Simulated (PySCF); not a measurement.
# 2-methylaziridine: NMR shifts, electronic excitations and K edges in gas and solvents, part 2 of 2

PySCF 2.14.0. Atoms count from 0. Earlier steps stand in the parts before.

## (6) TDDFT and polarisability: CAM-B3LYP/def2-SVPD in chloroform

What the job is given:

```
{"job": {"kind": "uv", "xc": "CAM-B3LYP", "basis": "def2-SVPD", "solvent": "chloroform", "nstates": 6, "ntriplets": 0}, "charge": 0, "multiplicity": 1}
C     -1.342037    -0.190143     0.066661
C      0.069583    -0.105644     0.575775
C      1.140131     0.489479    -0.253179
N      1.114530    -0.942797     0.007175
H     -1.921835     0.703610     0.346772
H     -1.862220    -1.068456     0.480783
H     -1.361023    -0.272499    -1.032247
H      0.152432     0.005133     1.664893
H      0.860735     0.855424    -1.248337
H      1.964974     1.042738     0.209884
H      0.756510    -1.443060    -0.806392
```

Level: TDDFT CAM-B3LYP/def2-SVPD, vertical, IEF-PCM chloroform (non-equilibrium linear response), core orbitals frozen in the response.

What it wrote:

```text
coarse grid: 8664 points
cycle   1  E = -172.9813046972  dE =  4.883e-01  |g| = 2.750e-01  |ddm| = 4.685e+00
cycle   2  E = -172.9903880087  dE = -9.083e-03  |g| = 2.322e-01  |ddm| = 1.656e+00
cycle   3  E = -173.0014818863  dE = -1.109e-02  |g| = 4.771e-02  |ddm| = 6.111e-01
cycle   4  E = -173.0019328970  dE = -4.510e-04  |g| = 1.445e-02  |ddm| = 1.562e-01
cycle   5  E = -173.0019818832  dE = -4.899e-05  |g| = 4.049e-03  |ddm| = 3.162e-02
cycle   6  E = -173.0019865134  dE = -4.630e-06  |g| = 5.093e-04  |ddm| = 1.983e-02
final grid: 82224 points
cycle   7  E = -173.0325305740  dE = -2.512e-05  |g| = 2.980e-03  |ddm| = 6.750e-02
cycle   8  E = -173.0325311571  dE = -5.831e-07  |g| = 2.685e-03  |ddm| = 1.324e-02
cycle   9  E = -173.0325329074  dE = -1.750e-06  |g| = 2.088e-04  |ddm| = 5.323e-03
cycle  10  E = -173.0325329129  dE = -5.427e-09  |g| = 1.620e-04  |ddm| = 8.315e-04
cycle  11  E = -173.0325329186  dE = -5.737e-09  |g| = 1.577e-05  |ddm| = 3.198e-04
cycle  12  E = -173.0325329187  dE = -6.162e-11  |g| = 6.678e-06  |ddm| = 6.378e-05
converged SCF energy = -173.0325329187

Static polarisability (au): isotropic 53.599, principal 50.144 51.992 58.663

Singlet excitations
state   eV       nm        f      main configurations
  1   7.0914    174.8   0.01568   H->L 0.78, H->L+3 0.18
  2   7.6403    162.3   0.02437   H->L+2 0.86
  3   7.8573    157.8   0.02443   H->L+1 0.77, H->L+3 0.19
  4   8.0876    153.3   0.01747   H->L+3 0.48, H->L+1 0.13, H->L 0.13
  5   8.7980    140.9   0.08255   H->L+4 0.72
  6   9.0835    136.5   0.05101   H-1->L 0.70, H->L+7 0.08
```

It took 7 s on 1 thread of Intel Xeon 6975P-C, shared host; peak memory 0.61 GiB.

Key values: HOMO -8.54 eV, LUMO 1.66 eV; lowest singlet 7.09 eV.

## (7) Excited states and response: CAM-B3LYP/def2-SVPD in dichloromethane

Same as in step 6 but for these lines:

```diff
@@ -1,2 +1,2 @@
-{"job": {"kind": "uv", "xc": "CAM-B3LYP", "basis": "def2-SVPD", "solvent": "chloroform", "nstates": 6, "ntriplets": 0}, "charge": 0, "multiplicity": 1}
+{"job": {"kind": "uv", "xc": "CAM-B3LYP", "basis": "def2-SVPD", "solvent": "dichloromethane", "nstates": 6, "ntriplets": 0}, "charge": 0, "multiplicity": 1}
 C     -1.342037    -0.190143     0.066661
```

Level: TDDFT CAM-B3LYP/def2-SVPD, vertical, IEF-PCM dichloromethane (non-equilibrium linear response), core orbitals frozen in the response.

What it wrote:

```text
coarse grid: 8664 points
cycle   1  E = -172.9826863044  dE =  4.870e-01  |g| = 2.728e-01  |ddm| = 4.685e+00
cycle   2  E = -172.9918188549  dE = -9.133e-03  |g| = 2.287e-01  |ddm| = 1.662e+00
cycle   3  E = -173.0025753046  dE = -1.076e-02  |g| = 4.704e-02  |ddm| = 6.016e-01
cycle   4  E = -173.0030169439  dE = -4.416e-04  |g| = 1.434e-02  |ddm| = 1.643e-01
cycle   5  E = -173.0030656343  dE = -4.869e-05  |g| = 4.036e-03  |ddm| = 3.370e-02
cycle   6  E = -173.0030703704  dE = -4.736e-06  |g| = 5.128e-04  |ddm| = 2.208e-02
final grid: 82224 points
cycle   7  E = -173.0336051073  dE = -2.513e-05  |g| = 2.960e-03  |ddm| = 6.762e-02
cycle   8  E = -173.0336057038  dE = -5.965e-07  |g| = 2.654e-03  |ddm| = 1.303e-02
cycle   9  E = -173.0336074131  dE = -1.709e-06  |g| = 2.062e-04  |ddm| = 5.369e-03
cycle  10  E = -173.0336074184  dE = -5.297e-09  |g| = 1.612e-04  |ddm| = 8.092e-04
cycle  11  E = -173.0336074241  dE = -5.680e-09  |g| = 1.519e-05  |ddm| = 3.357e-04
cycle  12  E = -173.0336074241  dE = -5.906e-11  |g| = 6.599e-06  |ddm| = 5.932e-05
converged SCF energy = -173.0336074241

Static polarisability (au): isotropic 55.815, principal 52.392 54.360 60.694

Singlet excitations
state   eV       nm        f      main configurations
  1   7.1429    173.6   0.01792   H->L 0.78, H->L+3 0.18
  2   7.6849    161.3   0.02330   H->L+2 0.84
  3   7.8931    157.1   0.02466   H->L+1 0.75, H->L+3 0.20
  4   8.1183    152.7   0.01703   H->L+3 0.46, H->L+1 0.14, H->L 0.13
  5   8.8383    140.3   0.08299   H->L+4 0.71
  6   9.1141    136.0   0.04823   H-1->L 0.70
```

It took 6.8 s on 1 thread of Intel Xeon 6975P-C, shared host; peak memory 0.61 GiB.

In short: HOMO -8.56 eV, LUMO 1.69 eV; lowest singlet 7.14 eV.

## (8) K-edge absorption: BHandHLYP/aug-pcX-1+pcseg-1

Same as in step 7 but for these lines:

```diff
@@ -1,2 +1,2 @@
-{"job": {"kind": "uv", "xc": "CAM-B3LYP", "basis": "def2-SVPD", "solvent": "dichloromethane", "nstates": 6, "ntriplets": 0}, "charge": 0, "multiplicity": 1}
+{"job": {"kind": "xas", "xc": "BHandHLYP", "basis": {"default": "aug-pcX-1", "H": "pcseg-1"}}, "charge": 0, "multiplicity": 1}
 C     -1.342037    -0.190143     0.066661
```

Method: core-valence-separated TDA BHandHLYP/aug-pcX-1 H:pcseg-1, K edges, non-relativistic, gas phase.

What it wrote:

```text
coarse grid: 8664 points
cycle   1  E = -173.0535873086  dE =  5.261e-01  |g| = 2.921e-01  |ddm| = 3.440e+00
cycle   2  E = -173.0675931175  dE = -1.401e-02  |g| = 1.999e-01  |ddm| = 5.541e-01
cycle   3  E = -173.0751918061  dE = -7.599e-03  |g| = 6.335e-02  |ddm| = 2.449e-01
cycle   4  E = -173.0759376362  dE = -7.458e-04  |g| = 1.573e-02  |ddm| = 6.665e-02
cycle   5  E = -173.0759911140  dE = -5.348e-05  |g| = 4.149e-03  |ddm| = 2.136e-02
cycle   6  E = -173.0759952307  dE = -4.117e-06  |g| = 6.695e-04  |ddm| = 5.239e-03
final grid: 82224 points
cycle   7  E = -173.1050264120  dE = -4.947e-05  |g| = 2.997e-03  |ddm| = 5.001e-02
cycle   8  E = -173.1050269444  dE = -5.325e-07  |g| = 2.465e-03  |ddm| = 7.236e-03
cycle   9  E = -173.1050283647  dE = -1.420e-06  |g| = 2.311e-04  |ddm| = 2.923e-03
cycle  10  E = -173.1050283731  dE = -8.386e-09  |g| = 1.394e-04  |ddm| = 4.194e-04
cycle  11  E = -173.1050283772  dE = -4.053e-09  |g| = 1.669e-05  |ddm| = 1.284e-04
cycle  12  E = -173.1050283772  dE = -6.327e-11  |g| = 8.502e-06  |ddm| = 2.833e-05
converged SCF energy = -173.1050283772

C K edge
   eV          f      from atoms
  285.495   0.01151   C0
  286.028   0.02713   C0
  286.257   0.02980   C0
  286.357   0.01467   C2
  286.571   0.02057   C2
  286.638   0.01689   C1
  286.712   0.03448   C2
  286.899   0.00219   C0
  287.105   0.05200   C1
  287.320   0.00637   C0
  287.372   0.00244   C1
  287.498   0.00534   C0
  287.539   0.00180   C2
  287.566   0.00784   C1
  287.698   0.01089   C1 C2
  287.699   0.01492   C2 C1

N K edge
   eV          f      from atoms
  399.819   0.01861   N3
  400.649   0.04394   N3
  401.244   0.00093   N3
  401.339   0.01550   N3
  401.406   0.00729   N3
  401.855   0.00579   N3
  402.502   0.00949   N3
  402.619   0.00460   N3
```

Wall time 5.7 s (1 thread of Intel Xeon 6975P-C, shared host); peak memory 0.66 GiB.

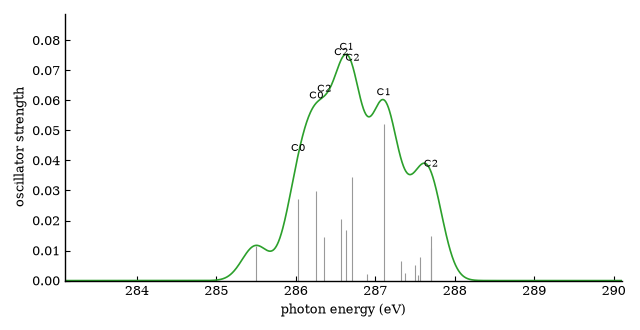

The C K edge. Lines are broadened to a width of 0.40 eV (Gaussian).

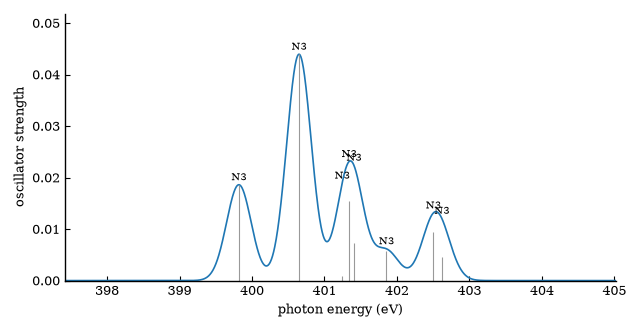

The N K edge. Lines are broadened to a width of 0.40 eV (Gaussian).

## (9) Run by run: NMR shifts

Shifts (ppm) of some atoms, chosen among heavy atoms and hydrogens apart, means over like atoms, with basis size and wall time:

```csv
run,C2,C1,C0,H8,H4,H10,N3,functions,time
PBE0/pcSseg-1 in chloroform,26.5,25.8,22.5,1.21,1.18,-1.00,30.2,103,4.9 s
PBE0/pcSseg-1 in dichloromethane,26.5,25.9,22.4,1.25,1.20,-0.92,29.6,103,3.9 s
```

The continuum's effect on the ground state:

```csv
solvent,ε,polarisation energy (Eh),μ (D)
chloroform,4.71,-0.0057,2.23
dichloromethane,8.93,-0.0071,2.31
```

## (10) Run by run: electronic excitations

Excitations and ground-state properties, with basis size and wall time:

```csv
run,lowest singlet (eV),brightest (eV),f,gap (eV),α (Å³),μ (D),functions,time
CAM-B3LYP/def2-SVPD,6.83,8.64,0.052,9.91,6.53,1.85,136,7.6 s
CAM-B3LYP/def2-SVPD in chloroform,7.09,8.80,0.083,10.19,7.94,2.28,136,7 s
CAM-B3LYP/def2-SVPD in dichloromethane,7.14,8.84,0.083,10.25,8.27,2.37,136,6.8 s
```

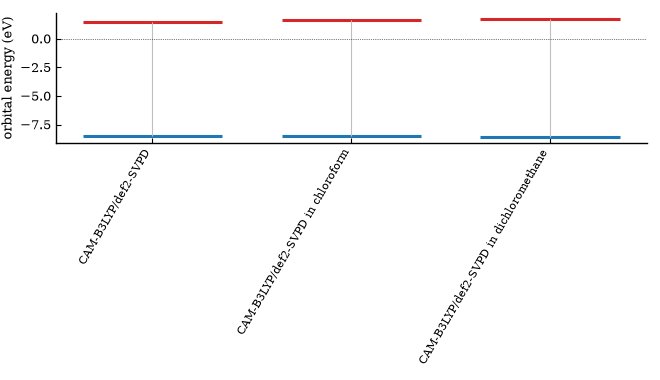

HOMO (blue) and LUMO (red) run by run.

The continuum's effect on the ground state:

```csv
solvent,ε,polarisation energy (Eh),μ (D)
chloroform,4.71,-0.0057,2.28
dichloromethane,8.93,-0.0071,2.37
```

## (11) Outcome

This closing draws on all 2 parts.

| quantity | value |
| --- | --- |
| point group | C1 |
| rotational constants (main isotopes) | 17.02, 6.56, 5.85 GHz |
| 13C shifts against TMS (PBE0/pcSseg-1, chloroform) | 26.5, 25.8, 22.5 ppm |
| 1H shifts against TMS (PBE0/pcSseg-1, chloroform, means over atoms taken as alike) | 1.59, 1.45, 1.21, 1.18, -1.00 ppm |
| 15N shifts against NH3 (PBE0/pcSseg-1, chloroform) | 30.2 ppm |
| lowest singlet (CAM-B3LYP/def2-SVPD) | 6.83 eV (181 nm), f = 0.008 |
| brightest single state of those computed | state 5, 8.64 eV, f = 0.052 |
| C K edge | first line 285.50 eV, strongest 287.11 eV (f = 0.052) |
| N K edge | first line 399.82 eV, strongest 400.65 eV (f = 0.044) |
| range of the shift of N3 | 29.6 to 30.2 ppm |
| range of the lowest singlet | 6.83 to 7.14 eV |

Relaxing lowered the energy by 0.086 eV in 3 steps; the close pair that moved most is C2–H8, from 1.057 to 1.097 Å. No frequency check was run at this level, so the end point may be a saddle. At PBE0/pcSseg-1: The widest tensor belongs to N3: span 144 ppm, with a paramagnetic part of -83 ppm. The lowest singlet, at 6.83 eV, is HOMO→LUMO 0.77, HOMO→LUMO+3 0.14 and is weak; of the 6 states computed, the strongest absorption comes from state 5 at 8.64 eV (the last state computed is bright too, and its partners may lie past the list). States above −ε(HOMO) lie where TDDFT describes them poorly and they hang on the basis; the brightest is among them. At the N edge the strongest single line lifts a 1s electron of N3 into several orbitals, led by LUMO+14 (weight 0.17), 0.8 eV above the first line. Absolute edge energies from this method are off by several eV; spacings are better. In ppm, N3 moves most: its shift spreads over 0.6 ppm, from 29.6 (PBE0/pcSseg-1 in dichloromethane) to 30.2 (PBE0/pcSseg-1 in chloroform). The continuum holds electrostatics alone: no hydrogen bonds to the solvent, and the gas-phase geometry is kept. The lowest singlet runs from 6.83 eV (CAM-B3LYP/def2-SVPD) to 7.14 eV (CAM-B3LYP/def2-SVPD in dichloromethane), while the orbital gap spans 9.91 to 10.25 eV. The lowest state need not be the same one in every run.
